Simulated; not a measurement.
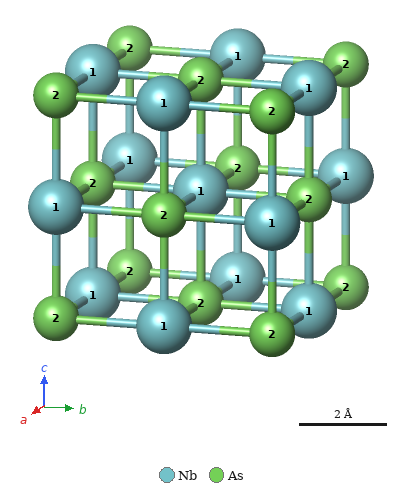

**Figure 1.** The structure as given in the input (ball-and-stick view of the cell 4 times as large as that of the calculation, set on its symmetry axes, seen slightly off an axis; atoms are numbered from 1 in the order of the input). An atom can appear more than once, as a periodic image. Near neighbours in the periodic cell (some may lie outside the picture): Nb has 6 As at 2.63 Å; As has 6 Nb at 2.63 Å.

**NbAs: single-point calculation**

NbAs (Fm-3m, 2 atoms in the cell), set up with DFT, r2SCAN, plane waves, norm-conserving potentials, spin-orbit coupling.

The structure was built on a prototype by a generator; it need not be a known phase.

### Input file
```yaml
crystal:
  lattice:
    - [0.0, 2.6293547051, 2.6293547051]
    - [2.6293547051, 0.0, 2.6293547051]
    - [2.6293547051, 2.6293547051, 0.0]
  atoms:
    - { symbol: Nb, position: [0.5, 0.5, 0.5] }
    - { symbol: As, position: [0.0, 0.0, 0.0] }
basis:
  ecutwfc: 500
  ecutrho_ratio: 4
kpoints:
  mp_grid: { grid: [12, 12, 12] }
hamiltonian:
  xc: r2scan
  pseudopotentials: { kind: nc }
scf:
  occupations: { method: gaussian, width: 0.05 }
  max_iter: 80
output:
  forces: true
  stress: true
magnetization:
  spin_polarized: true
  spin_orbit: true
```

Machine: 2 threads of Arm Neoverse V2, 24 GiB of memory available, shared host.

Run as:
```bash
dft run input.yaml --threads 2 --pin off --max-ram 2662MiB --backend cpu --events-out ev --progress --plain --runs-dir out
```

### The program's output
```
Error: 2 input errors — fix all and re-run
  1. inconsistent input (magnetization.spin_orbit, magnetization.noncollinear): true requires noncollinear: true — spin–orbit coupling acts on 2-spinor wavefunctions; set both flags
  2. inconsistent input (magnetization.spin_orbit, hamiltonian.pseudopotentials.kind): true requires a fully-relativistic hamiltonian.pseudopotentials.kind (nc_fr or paw_fr), or kind: all_electron without datasets and paw, which then solves Dirac's equation on LAPW. paw_fr resolves this project's PAW files (source: dft) by j as it reads them
```

### Outcome

- outcome: refused by the program
- space group (tolerance 0.01 Å): Fm-3m (225)

A setting was made wrong on purpose: spin-orbit coupling on scalar files (`magnetization` and `hamiltonian.pseudopotentials`). The program refused the input: “2 input errors — fix all and re-run 1. inconsistent input (magnetization.spin_orbit, magnetization.noncollinear): true requires noncollinear: true — spin–orbit coupling acts on 2-spinor wavefunctions; set both flags 2 …”

Run time: the run behind this (2 atoms in its input) lasted 0.02 s of wall time on 2 threads of Arm Neoverse V2. The machine was shared with other jobs. The program was a development build.
